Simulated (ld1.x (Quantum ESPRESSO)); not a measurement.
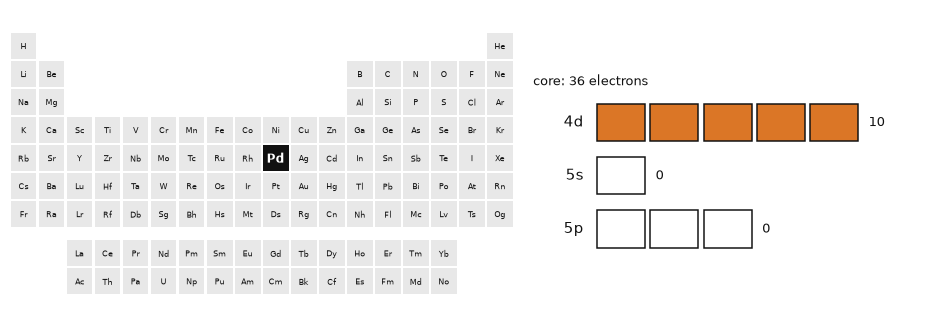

Figure 1. Left, the place of palladium in the periodic table; right, the valence shells of the reference configuration: a box for each of the 2l + 1 orbitals, shaded by the share of the shell that is filled, with the electron count at the right.

Run report: Pd, pseudopotential generation (part 1 of 2)

Palladium (Pd, Z = 46), core [Kr], reference valence 4d10 5s0 5p0, valence charge 10. Computed at this level: PAW potential, LDA (PZ), scalar-relativistic, made with ld1.x (Quantum ESPRESSO) 7.5.

## Input file
```
 &input
   title='Pd', zed=46., rel=1, dft='PZ', iswitch=3,
   config='[Kr] 4d10 5s0 5p0',
   nld=3, rlderiv=2.95, eminld=-2.0, emaxld=5.0, deld=0.02
 /
 &inputp
   pseudotype=3, lpaw=.true., tm=.true., lloc=-1, rcloc=2.20,
   nlcc=.true., new_core_ps=.true., rcore=0.90,
   which_augfun='PSQ', rmatch_augfun_nc=.true.,
   file_pseudopw='Pd.UPF', file_wfcaegen='ae.wfc', file_wfcncgen='nc.wfc', file_beta='beta', file_chi='chi', file_wfcusgen='us.wfc'
 /
6
5S  1  0   0.00   0.00  2.25  2.70  0.0
5S  1  0   0.00   2.20  2.25  2.70  0.0
5P  2  1   0.00   0.00  0.95  1.30  0.0
5P  2  1   0.00   3.50  0.95  1.30  0.0
4D  3  2  10.00   0.00  1.00  1.35  0.0
4D  3  2   0.00   3.25  1.00  1.35  0.0
 &test
   configts(1)='4d10 5s0 5p0'
 /
```

## Input of the test run
```
 &input
   title='Pd', zed=46., rel=1, dft='PZ', iswitch=2,
   config='[Kr] 4d10 5s0 5p0'
 /
 &test
   file_pseudo='Pd.UPF', nconf=10,
   configts(1)='4d10 5s0 5p0',
   configts(2)='4d9 5s0 5p0',
   configts(3)='4d8 5s0 5p0',
   configts(4)='4d7 5s0 5p0',
   configts(5)='4d8 5s1 5p0',
   configts(6)='4d6 5s0 5p0',
   configts(7)='4d9 5s0 5p1',
   configts(8)='4d9.5 5s0 5p0',
   configts(9)='4d9 5s0 5p0', lsdts(9)=1,
   configts(10)='4d8 5s0 5p0', lsdts(10)=1
 /
```

Hardware: 1 CPU thread, shared host.

Run as:
```bash
ld1.x < Pd.in > Pd.out
```

## Log
```
     Program LD1 v.7.5
     --------------------------- All-electron run ----------------------------

     Pd
     scalar relativistic calculation

     atomic number is 46.00
     dft =PZ   lsd =0 sic =0 latt =0  beta=0.20 tr2=1.0E-14
     Exchange-correlation= PZ
                           (   1   1   0   0   0   0   0)
     mesh =1235 r(mesh) =  99.12271 a.u. xmin = -7.00 dx = 0.01250
     1 Ry =  13.60569312 eV, c = 137.03599908

     n l     nl                  e(Ry)          e(Ha)          e(eV)
     1 0     1S 1( 2.00)     -1773.9483      -886.9741    -24135.7958
     2 0     2S 1( 2.00)      -259.0643      -129.5322     -3524.7496
     2 1     2P 1( 6.00)      -232.4225      -116.2113     -3162.2694
     3 0     3S 1( 2.00)       -46.6700       -23.3350      -634.9781
     3 1     3P 1( 6.00)       -37.9127       -18.9564      -515.8290
     4 0     4S 1( 2.00)        -6.2796        -3.1398       -85.4386
     4 1     4P 1( 6.00)        -3.7751        -1.8876       -51.3634
     3 2     3D 1(10.00)       -23.9579       -11.9790      -325.9644
     4 2     4D 1(10.00)        -0.3169        -0.1585        -4.3119
     5 0     5S 1( 0.00)        -0.2660        -0.1330        -3.6188
     5 1     5P 1( 0.00)        -0.0264        -0.0132        -0.3589

     final scf error:  3.8E-15 reached in  21 iterations

     Etot =  -10082.261635 Ry,   -5041.130817 Ha, -137176.157790 eV

     Ekin =   10455.016190 Ry,    5227.508095 Ha,  142247.741872 eV
     Encl =  -24372.667234 Ry,  -12186.333617 Ha, -331607.030971 eV
     Eh   =    4113.580269 Ry,    2056.790135 Ha,   55968.110777 eV
     Exc  =    -278.190860 Ry,    -139.095430 Ha,   -3784.979469 eV

     normalization and overlap integrals

     s(1S/1S) =  1.000000  <r> =   0.0319  <r2> =    0.0014  r(max) =   0.0207
     s(2S/2S) =  1.000000  <r> =   0.1385  <r2> =    0.0226  r(max) =   0.1175
     s(2P/2P) =  1.000000  <r> =   0.1207  <r2> =    0.0178  r(max) =   0.0938
     s(3S/3S) =  1.000000  <r> =   0.3800  <r2> =    0.1652  r(max) =   0.3443
     s(3P/3P) =  1.000000  <r> =   0.3792  <r2> =    0.1671  r(max) =   0.3358
     s(4S/4S) =  1.000000  <r> =   0.9458  <r2> =    1.0156  r(max) =   0.8469
     s(4P/4P) =  1.000000  <r> =   1.0435  <r2> =    1.2525  r(max) =   0.9129
     s(3D/3D) =  1.000000  <r> =   0.3579  <r2> =    0.1529  r(max) =   0.2819
     s(4D/4D) =  1.000000  <r> =   1.5916  <r2> =    3.2511  r(max) =   1.1012
     s(5S/5S) =  1.000000  <r> =   3.3534  <r2> =   13.1390  r(max) =   2.6415
     s(5P/5P) =  1.000000  <r> =   5.9576  <r2> =   44.9683  r(max) =   4.0913

     ------------------------ End of All-electron run ------------------------

     --------------------- Generating PAW atomic setup --------------------

      Generating local potential from pseudized AE potential:
      Matching radius rcloc =   2.2000

      Local pseudo, rcloc= 2.217 Estimated cut-off energy=     5.12 Ry

      Computing core charge for nlcc:

       r > 0.90 : true rho core
      Core charge pseudized with two Bessel functions
      Integrated core pseudo-charge :  11.27
      Wfc-us  5S rcutus= 2.708  Estimated cut-off energy=     6.09 Ry
      Wfc-us  5S rcutus= 2.708  Estimated cut-off energy=    11.92 Ry
      Wfc-us  5P rcutus= 1.312  Estimated cut-off energy=    69.09 Ry
      Wfc-us  5P rcutus= 1.312  Estimated cut-off energy=    85.43 Ry
      Wfc-us  4D rcutus= 1.345  Estimated cut-off energy=    62.53 Ry
      Wfc-us  4D rcutus= 1.345  Estimated cut-off energy=    78.66 Ry

     Required augmentation: PSQ   radius:    2.700000

     Q pseudized with Bessel functions
     Expected ecutrho=     428.7732 due to l1=  2   l2=  2

     Estimated PAW energy = -321.238597 Ryd

     The PAW screened D coefficients
     0.68441     0.81938     0.00000     0.00000     0.00000     0.00000
     0.81938     1.07655     0.00000     0.00000     0.00000     0.00000
     0.00000     0.00000    -0.08447    -0.55446     0.00000     0.00000
     0.00000     0.00000    -0.55446    -4.17923     0.00000     0.00000
     0.00000     0.00000     0.00000     0.00000    -2.65685    -2.09745
     0.00000     0.00000     0.00000     0.00000    -2.09745    -1.76787

     The PAW descreened D coefficients (US)
     0.33614     0.32756     0.00000     0.00000     0.00000     0.00000
     0.32756     0.39326     0.00000     0.00000     0.00000     0.00000
     0.00000     0.00000    -0.10427    -0.73525     0.00000     0.00000
     0.00000     0.00000    -0.73525    -5.69761     0.00000     0.00000
     0.00000     0.00000     0.00000     0.00000    -2.43703    -1.86171
     0.00000     0.00000     0.00000     0.00000    -1.86171    -1.53705

     ------------------- End of pseudopotential generation -------------------

     --------------------------- All-electron run ----------------------------

     Pd
     scalar relativistic calculation

     atomic number is 46.00
     dft = SLA  PZ   NOGX NOGC   lsd =0 sic =0 latt =0  beta=0.20 tr2=1.0E-14
     Exchange-correlation=  SLA  PZ   NOGX NOGC
                           (   1   1   0   0   0   0   0)
     mesh =1235 r(mesh) =  99.12271 a.u. xmin = -7.00 dx = 0.01250
     1 Ry =  13.60569312 eV, c = 137.03599908

     n l     nl                  e(Ry)          e(Ha)          e(eV)
     1 0     1S 1( 2.00)     -1773.9483      -886.9741    -24135.7958
     2 0     2S 1( 2.00)      -259.0643      -129.5322     -3524.7496
     2 1     2P 1( 6.00)      -232.4225      -116.2113     -3162.2694
     3 0     3S 1( 2.00)       -46.6700       -23.3350      -634.9781
     3 1     3P 1( 6.00)       -37.9127       -18.9564      -515.8290
     4 0     4S 1( 2.00)        -6.2796        -3.1398       -85.4386
     4 1     4P 1( 6.00)        -3.7751        -1.8876       -51.3634
     3 2     3D 1(10.00)       -23.9579       -11.9790      -325.9644
     4 2     4D 1(10.00)        -0.3169        -0.1585        -4.3119
     5 0     5S 1( 0.00)        -0.2660        -0.1330        -3.6188
     5 1     5P 1( 0.00)        -0.0264        -0.0132        -0.3589

     final scf error:  3.8E-15 reached in  21 iterations

     Etot =  -10082.261635 Ry,   -5041.130817 Ha, -137176.157790 eV

     Ekin =   10455.016190 Ry,    5227.508095 Ha,  142247.741872 eV
     Encl =  -24372.667234 Ry,  -12186.333617 Ha, -331607.030971 eV
     Eh   =    4113.580269 Ry,    2056.790135 Ha,   55968.110777 eV
     Exc  =    -278.190860 Ry,    -139.095430 Ha,   -3784.979469 eV

     normalization and overlap integrals

     s(1S/1S) =  1.000000  <r> =   0.0319  <r2> =    0.0014  r(max) =   0.0207
     s(2S/2S) =  1.000000  <r> =   0.1385  <r2> =    0.0226  r(max) =   0.1175
     s(2P/2P) =  1.000000  <r> =   0.1207  <r2> =    0.0178  r(max) =   0.0938
     s(3S/3S) =  1.000000  <r> =   0.3800  <r2> =    0.1652  r(max) =   0.3443
     s(3P/3P) =  1.000000  <r> =   0.3792  <r2> =    0.1671  r(max) =   0.3358
     s(4S/4S) =  1.000000  <r> =   0.9458  <r2> =    1.0156  r(max) =   0.8469
     s(4P/4P) =  1.000000  <r> =   1.0435  <r2> =    1.2525  r(max) =   0.9129
     s(3D/3D) =  1.000000  <r> =   0.3579  <r2> =    0.1529  r(max) =   0.2819
     s(4D/4D) =  1.000000  <r> =   1.5916  <r2> =    3.2511  r(max) =   1.1012
     s(5S/5S) =  1.000000  <r> =   3.3534  <r2> =   13.1390  r(max) =   2.6415
     s(5P/5P) =  1.000000  <r> =   5.9576  <r2> =   44.9683  r(max) =   4.0913

     ------------------------ End of All-electron run ------------------------

     Computing logarithmic derivative in   2.93770

       Warning: n=2, l=1 expected 0 nodes, found 1
       Setting wfc to zero for this iteration
       (This warning will only be printed once per wavefunction)

       Zero norm: self consistency problem; state:  3 (l=  1, j=0.0)
     Computing logarithmic derivative in   2.93770
     Computing the partial wave expansion
     R is outside the sphere for l=    0 j= 0.00
     R is outside the sphere for l=    0 j= 0.00
     R is outside the sphere for l=    1 j= 0.00
     R is outside the sphere for l=    1 j= 0.00
     R is outside the sphere for l=    2 j= 0.00
     R is outside the sphere for l=    2 j= 0.00

     ---------------------- Testing the pseudopotential ----------------------

     Pd
     scalar relativistic calculation

     atomic number is 46.00   valence charge is 10.00
     dft = SLA  PZ   NOGX NOGC   lsd =0 sic =0 latt =0  beta=0.20 tr2=1.0E-14
     mesh =1235 r(mesh) =  99.12271 xmin = -7.00 dx = 0.01250

     n l     nl             e AE (Ry)        e PS (Ry)    De AE-PS (Ry)
     3 2     4D   1(10.00)       -0.31692       -0.31692        0.00000
     1 0     5S   1( 0.00)       -0.26598       -0.26598        0.00000
     2 1     5P   1( 0.00)       -0.02638       -0.02638        0.00000

     eps = 1.2E-16  iter =  4

     Etot =  -10082.261635 Ry,   -5041.130817 Ha, -137176.157790 eV
     Etotps =  -321.238605 Ry,    -160.619302 Ha,   -4370.673876 eV

     Ekin =     128.911623 Ry,      64.455812 Ha,    1753.931983 eV
     Encl =    -230.210711 Ry,    -115.105356 Ha,   -3132.176289 eV
     Ehrt =      58.251338 Ry,      29.125669 Ha,     792.549831 eV
     Ecxc =    -278.190855 Ry,    -139.095427 Ha,   -3784.979402 eV
     (Ecc =     -19.159145 Ry,      -9.579572 Ha,    -260.673441 eV)

     ---------------------- End of pseudopotential test ----------------------
```

## Output of the test run (extracts)
```
     ---------------------- Testing the pseudopotential ----------------------

     Pd
     scalar relativistic calculation

     atomic number is 46.00   valence charge is 10.00
     dft =SLA  PZ   NOGX NOGC   lsd =0 sic =0 latt =0  beta=0.20 tr2=1.0E-14
     mesh =1235 r(mesh) =  99.12271 xmin = -7.00 dx = 0.01250

     n l     nl             e AE (Ry)        e PS (Ry)    De AE-PS (Ry)
     3 2     4D   1(10.00)       -0.31692       -0.31692        0.00000
     1 0     5S   1( 0.00)       -0.26598       -0.26598        0.00000
     2 1     5P   1( 0.00)       -0.02638       -0.02638        0.00000

     eps = 1.3E-16  iter =  4

     Etot =  -10082.261635 Ry,   -5041.130817 Ha, -137176.157790 eV
     Etotps =  -321.238605 Ry,    -160.619302 Ha,   -4370.673876 eV

     Ekin =     128.911623 Ry,      64.455812 Ha,    1753.931983 eV
     Encl =    -230.210711 Ry,    -115.105356 Ha,   -3132.176288 eV
     Ehrt =      58.251338 Ry,      29.125669 Ha,     792.549831 eV
     Ecxc =    -278.190855 Ry,    -139.095427 Ha,   -3784.979402 eV
     (Ecc =     -19.159145 Ry,      -9.579572 Ha,    -260.673441 eV)

     ---------------------- End of pseudopotential test ----------------------

     ---------------------- Testing the pseudopotential ----------------------

     Pd
     scalar relativistic calculation

     atomic number is 46.00   valence charge is 10.00
     dft =SLA  PZ   NOGX NOGC   lsd =0 sic =0 latt =0  beta=0.20 tr2=1.0E-14
     mesh =1235 r(mesh) =  99.12271 xmin = -7.00 dx = 0.01250

     n l     nl             e AE (Ry)        e PS (Ry)    De AE-PS (Ry)
     3 2     4D   1( 9.00)       -1.09420       -1.09795        0.00375
     1 0     5S   1( 0.00)       -0.83649       -0.83642       -0.00006
     2 1     5P   1( 0.00)       -0.46931       -0.46931        0.00000

     eps = 1.7E-16  iter =  7

     Etot =  -10081.571572 Ry,   -5040.785786 Ha, -137166.769000 eV
     Etotps =  -320.547221 Ry,    -160.273610 Ha,   -4361.267116 eV
     dEtot_ae =       0.690063 Ry
     dEtot_ps =       0.691384 Ry,   Delta E=      -0.001321 Ry

     Ekin =     127.680477 Ry,      63.840239 Ha,    1737.181391 eV
     Encl =    -221.441251 Ry,    -110.720626 Ha,   -3012.861711 eV
     Ehrt =      50.674596 Ry,      25.337298 Ha,     689.463008 eV
     Ecxc =    -277.461043 Ry,    -138.730521 Ha,   -3775.049804 eV
     (Ecc =     -19.159145 Ry,      -9.579572 Ha,    -260.673441 eV)

     ---------------------- End of pseudopotential test ----------------------

     ---------------------- Testing the pseudopotential ----------------------

     Pd
     scalar relativistic calculation

     atomic number is 46.00   valence charge is 10.00
     dft =SLA  PZ   NOGX NOGC   lsd =0 sic =0 latt =0  beta=0.20 tr2=1.0E-14
     mesh =1235 r(mesh) =  99.12271 xmin = -7.00 dx = 0.01250

     n l     nl             e AE (Ry)        e PS (Ry)    De AE-PS (Ry)
     3 2     4D   1( 8.00)       -2.02678       -2.04356        0.01678  !
     1 0     5S   1( 0.00)       -1.51294       -1.51572        0.00278
     2 1     5P   1( 0.00)       -1.04520       -1.04520        0.00000

     eps = 1.9E-15  iter =  7

     Etot =  -10080.022147 Ry,   -5040.011074 Ha, -137145.688006 eV
     Etotps =  -318.988393 Ry,    -159.494196 Ha,   -4340.058185 eV
     dEtot_ae =       2.239488 Ry
     dEtot_ps =       2.250212 Ry,   Delta E=      -0.010724 Ry

     Ekin =     124.482783 Ry,      62.241392 Ha,    1693.674545 eV
     Encl =    -209.469922 Ry,    -104.734961 Ha,   -2849.983483 eV
     Ehrt =      42.450123 Ry,      21.225062 Ha,     577.563348 eV
     Ecxc =    -276.451377 Ry,    -138.225688 Ha,   -3761.312595 eV
     (Ecc =     -19.159145 Ry,      -9.579572 Ha,    -260.673441 eV)

     ---------------------- End of pseudopotential test ----------------------

     ---------------------- Testing the pseudopotential ----------------------

     Pd
     scalar relativistic calculation

     atomic number is 46.00   valence charge is 10.00
     dft =SLA  PZ   NOGX NOGC   lsd =0 sic =0 latt =0  beta=0.20 tr2=1.0E-14
     mesh =1235 r(mesh) =  99.12271 xmin = -7.00 dx = 0.01250

     n l     nl             e AE (Ry)        e PS (Ry)    De AE-PS (Ry)
     3 2     4D   1( 7.00)       -3.07666       -3.11979        0.04313  !
     1 0     5S   1( 0.00)       -2.27029       -2.28323        0.01294  !
     2 1     5P   1( 0.00)       -1.71321       -1.71321        0.00000

     eps = 1.7E-17  iter =  9

     Etot =  -10077.479460 Ry,   -5038.739730 Ha, -137111.092985 eV
     Etotps =  -316.416712 Ry,    -158.208356 Ha,   -4305.068688 eV
     dEtot_ae =       4.782175 Ry
     dEtot_ps =       4.821892 Ry,   Delta E=      -0.039717 Ry

     Ekin =     118.964055 Ry,      59.482028 Ha,    1618.588426 eV
     Encl =    -194.363165 Ry,     -97.181583 Ha,   -2644.445578 eV
     Ehrt =      34.181897 Ry,      17.090948 Ha,     465.068397 eV
     Ecxc =    -275.199499 Ry,    -137.599750 Ha,   -3744.279934 eV
     (Ecc =     -19.159145 Ry,      -9.579572 Ha,    -260.673441 eV)

     ---------------------- End of pseudopotential test ----------------------

     ---------------------- Testing the pseudopotential ----------------------

     Pd
     scalar relativistic calculation

     atomic number is 46.00   valence charge is 10.00
     dft =SLA  PZ   NOGX NOGC   lsd =0 sic =0 latt =0  beta=0.20 tr2=1.0E-14
     mesh =1235 r(mesh) =  99.12271 xmin = -7.00 dx = 0.01250

     n l     nl             e AE (Ry)        e PS (Ry)    De AE-PS (Ry)
     3 2     4D   1( 8.00)       -1.33728       -1.34966        0.01238  !
     1 0     5S   1( 1.00)       -0.94291       -0.94400        0.00109
     2 1     5P   1( 0.00)       -0.54766       -0.54766        0.00000

     eps = 1.7E-15  iter =  9

     Etot =  -10081.247631 Ry,   -5040.623815 Ha, -137162.361561 eV
     Etotps =  -320.215927 Ry,    -160.107963 Ha,   -4356.759631 eV
     dEtot_ae =       1.014004 Ry
     dEtot_ps =       1.022678 Ry,   Delta E=      -0.008674 Ry

     Ekin =     125.813155 Ry,      62.906578 Ha,    1711.775183 eV
     Encl =    -217.526261 Ry,    -108.763131 Ha,   -2959.595555 eV
     Ehrt =      48.419325 Ry,      24.209662 Ha,     658.778472 eV
     Ecxc =    -276.922145 Ry,    -138.461073 Ha,   -3767.717730 eV
     (Ecc =     -19.159145 Ry,      -9.579572 Ha,    -260.673441 eV)

     ---------------------- End of pseudopotential test ----------------------

     ---------------------- Testing the pseudopotential ----------------------

     Pd
     scalar relativistic calculation

     atomic number is 46.00   valence charge is 10.00
     dft =SLA  PZ   NOGX NOGC   lsd =0 sic =0 latt =0  beta=0.20 tr2=1.0E-14
     mesh =1235 r(mesh) =  99.12271 xmin = -7.00 dx = 0.01250

     n l     nl             e AE (Ry)        e PS (Ry)    De AE-PS (Ry)
     3 2     4D   1( 6.00)       -4.22328       -4.30841        0.08513  !
     1 0     5S   1( 0.00)       -3.09550       -3.13450        0.03900  !
     2 1     5P   1( 0.00)       -2.45669       -2.45669        0.00000

     eps = 1.8E-15  iter = 10

     Etot =  -10073.837384 Ry,   -5036.918692 Ha, -137061.540014 eV
     Etotps =  -312.711427 Ry,    -156.355714 Ha,   -4254.655716 eV
     dEtot_ae =       8.424251 Ry
     dEtot_ps =       8.527178 Ry,   Delta E=      -0.102926 Ry

     Ekin =     110.865598 Ry,      55.432799 Ha,    1508.403300 eV
     Encl =    -176.108706 Ry,     -88.054353 Ha,   -2396.081007 eV
     Ehrt =      26.261630 Ry,      13.130815 Ha,     357.307680 eV
     Ecxc =    -273.729949 Ry,    -136.864975 Ha,   -3724.285688 eV
     (Ecc =     -19.159145 Ry,      -9.579572 Ha,    -260.673441 eV)

     ---------------------- End of pseudopotential test ----------------------

     ---------------------- Testing the pseudopotential ----------------------

     Pd
     scalar relativistic calculation

     atomic number is 46.00   valence charge is 10.00
     dft =SLA  PZ   NOGX NOGC   lsd =0 sic =0 latt =0  beta=0.20 tr2=1.0E-14
     mesh =1235 r(mesh) =  99.12271 xmin = -7.00 dx = 0.01250

     n l     nl             e AE (Ry)        e PS (Ry)    De AE-PS (Ry)
     3 2     4D   1( 9.00)       -0.63908       -1.09795        0.45887  !
     1 0     5S   1( 0.00)       -0.43450       -0.56485        0.13035  !
     2 1     5P   1( 1.00)       -0.13726       -0.13726        0.00000

     eps = 8.1E-15  iter = 28

     Etot =  -10081.870756 Ry,   -5040.935378 Ha, -137170.839611 eV
     Etotps =  -320.684475 Ry,    -160.342238 Ha,   -4363.134560 eV
     dEtot_ae =       0.390879 Ry
     dEtot_ps =       0.554130 Ry,   Delta E=      -0.163251 Ry

     Ekin =     127.543223 Ry,      63.771611 Ha,    1735.313951 eV
     Encl =    -221.441252 Ry,    -110.720626 Ha,   -3012.861715 eV
     Ehrt =      50.674596 Ry,      25.337298 Ha,     689.463007 eV
     Ecxc =    -277.461043 Ry,    -138.730521 Ha,   -3775.049803 eV
     (Ecc =     -19.159145 Ry,      -9.579572 Ha,    -260.673441 eV)

     ---------------------- End of pseudopotential test ----------------------
```

(Continued in part 2.) Outcome of the run: generated, with a ghost state; ld1.x warns of wrong node counts.

Run time: the calculation behind this took 3.8 s of wall time on one thread (processor not recorded).
